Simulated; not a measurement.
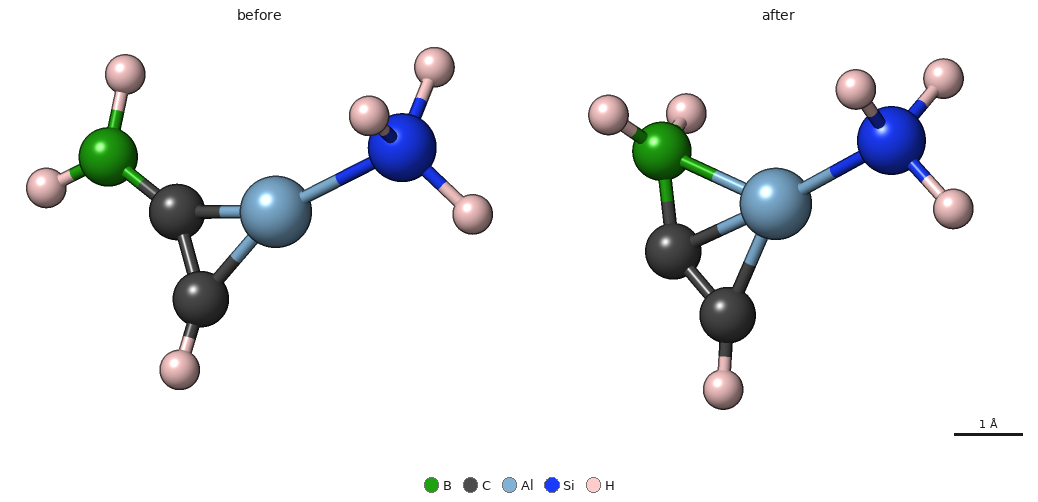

The structure of C2H6AlBSi before (left) and after (right) a relaxation, at one scale.

Style: ball-and-stick. Shown at a tilt.

The run prepares the start of a later molecular dynamics calculation, from a guessed geometry.

All numbers below come from RKS PBE/STO-3G. Settings: no spin polarisation; force threshold 0.02 eV/Å; at most 40 steps.

Q: What changed between the two?

A: The atom that moves furthest after the best rigid fit is an H atom (2.11 Å). Largest moves by element: H 2.11 Å, B 0.72 Å, C 0.71 Å, Si 0.50 Å, Al 0.42 Å. Among the contacts that change: Al–B 3.245 → 2.180 Å, Al–C 1.820 → 1.971 Å, Al–Si 2.371 → 2.282 Å, C–C 1.434 → 1.351 Å. Bond angles that change, for instance: B–C–Al 148.2° → 76.7°, C–Al–Si 155.9° → 176.6°, C–C–H 146.3° → 129.6°. Over 28 accepted moves (30 points after the start) the energy falls by 189.0 kJ/mol. The largest force component goes from 2.2 to 0.013 eV/Å. The line search rejected the trial steps at points 20, 29 of the run, counted from 0. The run took 65 s on 1 thread of Arm Neoverse V1 (shared host), peak memory 0.13 GiB.

Limits of the set-up: STO-3G is a minimal basis, so the numbers are rough.
